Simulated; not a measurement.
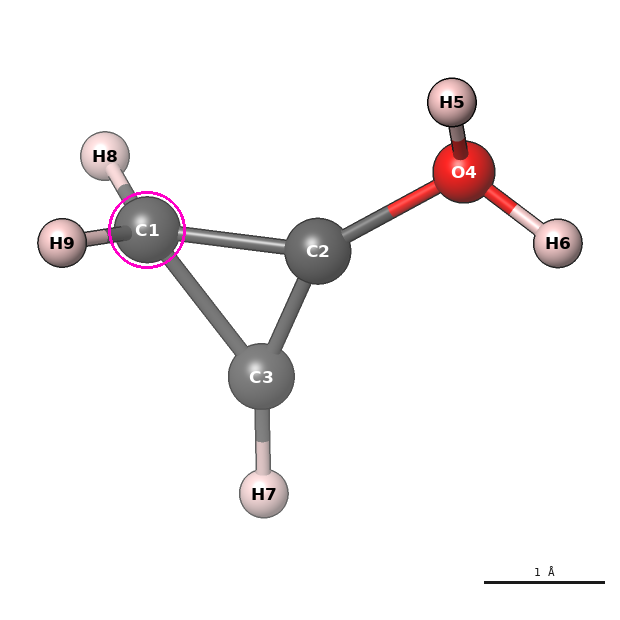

Orthographic view. Depth is shown by fading: the farther an atom, the more it takes the colour of the background. State: charge +1, singlet. The computed structure is the end point of a PBE-D4/def2-SVP optimisation. No frequency run is at hand to confirm it as a minimum.

Name the neighbours of the circled atom.

The circled atom is C1; it is bonded to C2, C3, H8, H9.

Which atom is nearest the viewer?

H5, 1.2 Å in front of the mean position.

What is the shortest path along bonds from the circled atom to H5?

C1–C2–O4–H5, 3 bonds; through space the two are 3.13 Å apart.

Of C1 and H9, which is nearer the viewer?

H9; the bond to C1 points away from the viewer, so it looks shorter than its 1.11 Å.

The run behind this (9 atoms in its input) took 14 s on 2 threads of Arm Neoverse V2. The host was shared, so the time is rough. The program was a development build.
